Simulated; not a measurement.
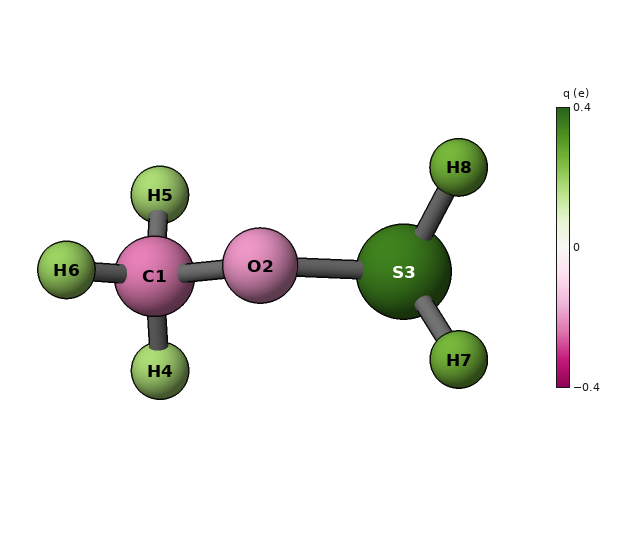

Atoms are coloured by their Mulliken charges. State: charge +1, singlet. The geometry was computed by an optimisation with PBE0-D4/def2-TZVP. No frequency run is at hand to confirm it as a minimum. Method: RKS PBE0-D4/def2-TZVP.

Give the Mulliken charges atom by atom.

| atom | value (e) |
| --- | --- |
| C1 | −0.23 |
| O2 | −0.20 |
| S3 | 0.35 |
| H4 | 0.18 |
| H5 | 0.18 |
| H6 | 0.20 |
| H7 | 0.26 |
| H8 | 0.26 |

Mulliken values depend strongly on the basis set and can even reverse the polarity of a bond.

Cost: the PBE0-D4/def2-TZVP run behind this (8 atoms in its input) needed 13 s (wall time) on 2 threads of Arm Neoverse V1. The host was shared with other jobs. The program was a development build.
